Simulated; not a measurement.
Input file:

```
crystal:
  periodic: [false, false, false]
  atoms:
    - { symbol: C, position_ang: [0.1636, 1.0293, 1.8521] }
    - { symbol: C, position_ang: [-0.1889, 0.2818, 0.8548] }
    - { symbol: C, position_ang: [-0.5186, -0.51, -0.1425] }
    - { symbol: C, position_ang: [0.2058, -0.4552, -1.4901] }
    - { symbol: Cl, position_ang: [0.8295, -2.0584, -1.9023] }
    - { symbol: H, position_ang: [0.992, 0.904, 2.4487] }
    - { symbol: H, position_ang: [-0.4851, 1.9275, 2.0838] }
    - { symbol: H, position_ang: [-1.2268, -1.2343, 0.0238] }
    - { symbol: H, position_ang: [-0.85657, 0.18232, -0.91358] }
    - { symbol: H, position_ang: [0.9336, 0.2795, -1.5278] }
basis:
  gaussian: { orbitals: def2-SVP }
hamiltonian:
  xc: lda
relax:
  f_tol: 0.02
  max_steps: 50
output:
  orbitals: {}
```

Run with:

```sh
dft run input.yaml --threads 2 --pin off --max-ram 3072MiB --backend cpu --events-out ev --progress --plain --runs-dir out
```

The fields are those of the relaxed geometry.

The calculation used RKS LDA/def2-SVP.

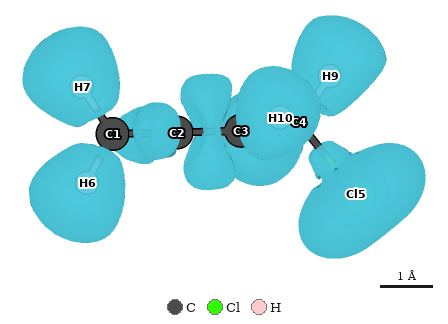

C4H5Cl. Isosurface of the electron localisation function at 0.75 (cyan), seen from one side. Core shells and regions of very low density are left out.

Question: Identify the bonds, lone pairs and shells in this picture.

Answer: The surface consists of three regions between bonded C–C atoms (shared pairs), five regions around hydrogen nuclei and one region on Cl in which the atom's valence shell and bonds are merged.

Values along some short contacts:
C–C (1.31 Å): the ELF peaks at about 0.90 between the atoms: a short, multiple covalent bond. C–Cl (1.79 Å): the ELF peaks at about 0.85 between the atoms (a shared electron pair).

The LDA/def2-SVP relaxation behind this (10 atoms in its input) took 18 s on 2 threads of Arm Neoverse V2, with a peak memory of 0.13 GiB. The host was shared with other jobs. The program was a development build.
